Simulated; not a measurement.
# Layer-resolved density of states of Na/Ir(111)

The density of states of Na/Ir(111), projected onto the atoms of each layer (PBE, 6 × 6 k-points in the plane). Symbols along the top name the layers, the dashed line is the Fermi level. The brightest or darkest 1 % of values share one colour.

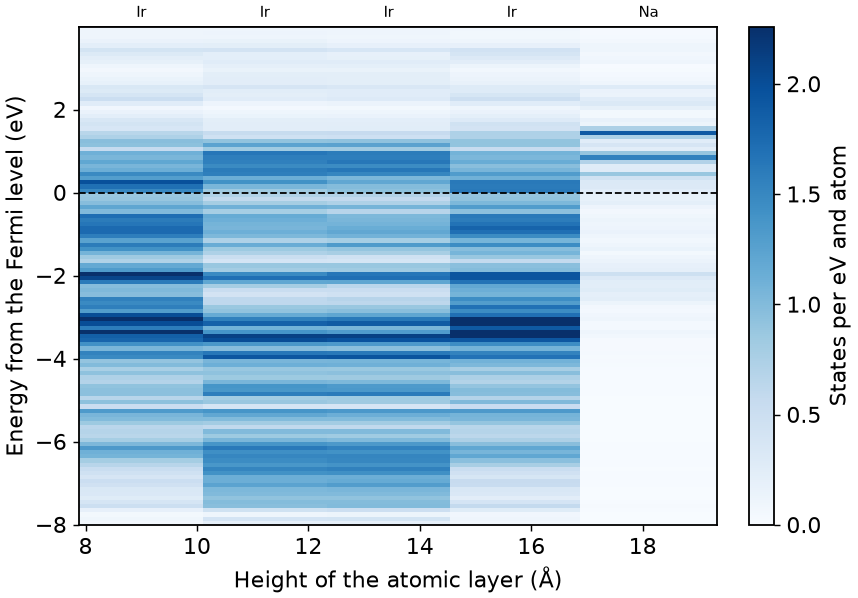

Within 1 eV of the Fermi level the Ir layers at 9.0 and 15.6 Å have the most states, 1.35 per eV and atom, and the Na layer at 18.1 Å (one atom a cell, where full layers have four) the fewest, 0.37. There is one Na atom to 25.5 Å² of surface. Na sits on the upper face alone, in fcc hollows; whether it would rather sit elsewhere isn't told here. The lower face is bare. Spin–orbit coupling is left out.

Values given without a source come from calculations.

Measured cost: 2.3 min on 4 threads of Arm Neoverse V1, shared host (relaxation of atoms and DOS, PBE, NaIr16, 17 atoms, k-mesh 6×6×1, cutoff 420 eV).
